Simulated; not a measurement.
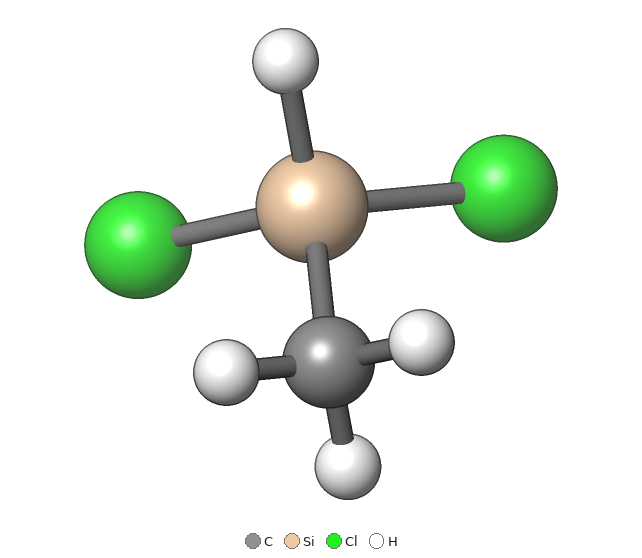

Every bond is drawn as one stick, whatever its order.

Computed geometry: PBE0-D4/def2-TZVP optimisation.

Give the formula.

CH₄Cl₂Si, 8 atoms: 1 carbon, 4 hydrogen, 2 chlorine and 1 silicon.

How many sets of symmetry-equivalent atoms are there?

6: 1 C, 1 Si, 2 Cl, 2 H, 1 H, 1 H.

Does it have rings?

It has no ring.

The parts below concern this one geometry. Atoms keep their numbers from picture to picture.

### Dipole moment

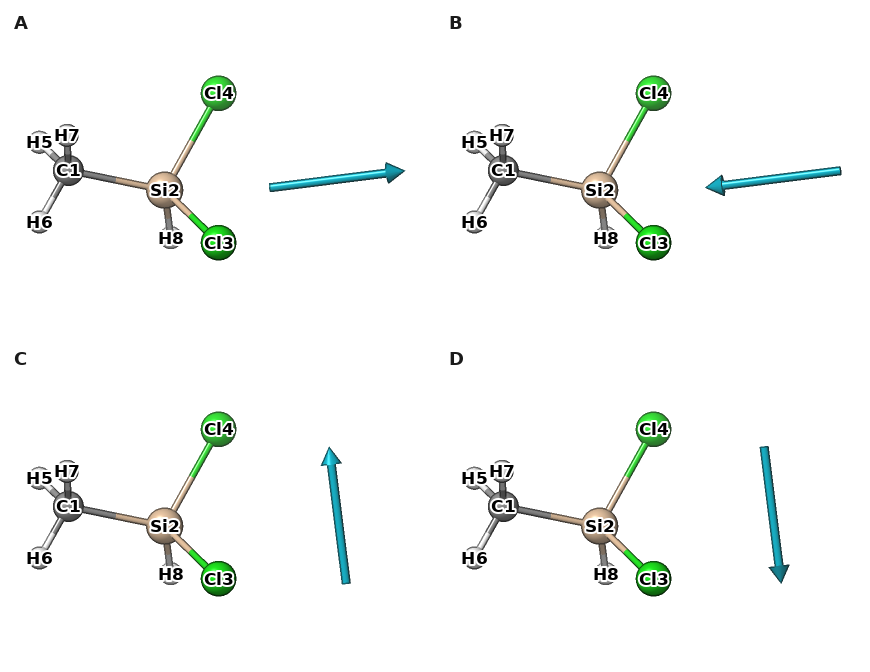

The same molecule four times, each with an arrow. Method: RKS PBE0-D4/def2-TZVP.

Which arrow points along the dipole moment, from the negative to the positive end?

B. The dipole moment is 2.01 D; it points from the side of Cl3, Cl4 to the side of H5, H6 (the outermost atoms at the two ends).

### Vibrations

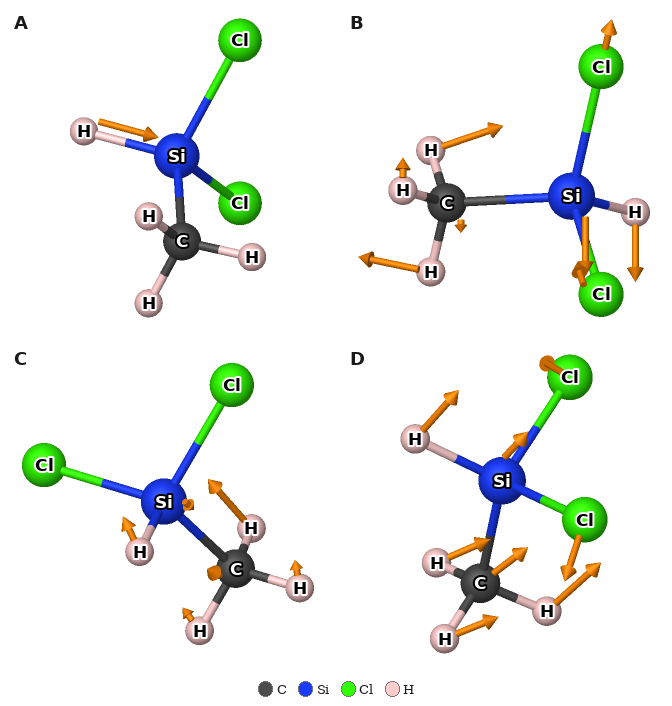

4 normal modes of one molecule or complex, as arrows. Harmonic vibrations computed with RKS PBE0-D4/def2-TZVP at a stationary point of the same level.

Match the panels to the wavenumbers 176 cm⁻¹, 570 cm⁻¹, 760 cm⁻¹, 2261 cm⁻¹.

A: 2261 cm⁻¹, Si–H stretching
B: 570 cm⁻¹, out-of-phase stretching of 2 Cl–Si bonds
C: 760 cm⁻¹
D: 176 cm⁻¹, Cl–Si–Cl bending

### Charges

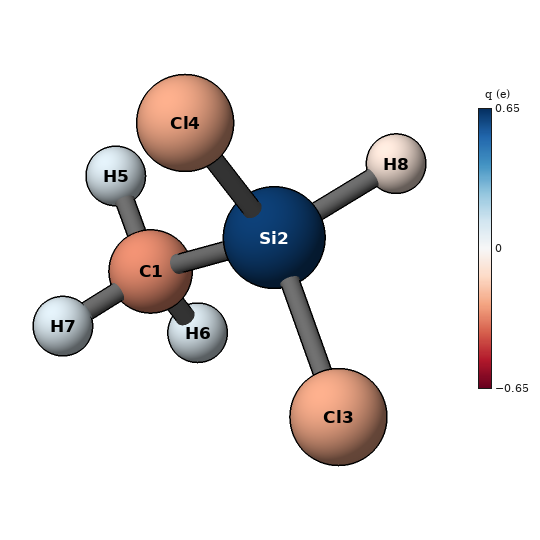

Atoms are coloured by their Mulliken charges. Level of theory: RKS r2SCAN-D4/def2-TZVPP.

Which atom carries the highest charge (most positive or least negative)?

Si2 (0.61 e).

And the lowest?

C1 (−0.30 e).

List the Mulliken charges.

```
atom  value (e)
  C1      −0.30
 Si2       0.61
 Cl3      −0.25
 Cl4      −0.25
  H5       0.09
  H6       0.09
  H7       0.09
  H8      −0.08
```

Mulliken values depend strongly on the basis set and can even reverse the polarity of a bond.

Wall times with 8 atoms in the input: r2SCAN-D4/def2-TZVPP single point, 5.5 s; PBE0-D4/def2-TZVP relaxation, 21 s; PBE0-D4/def2-TZVP vibrational analysis, 1.9 min. They ran on 2 threads (processor not recorded). The times give a sense of scale, and aren't a controlled comparison. The program was a development build.
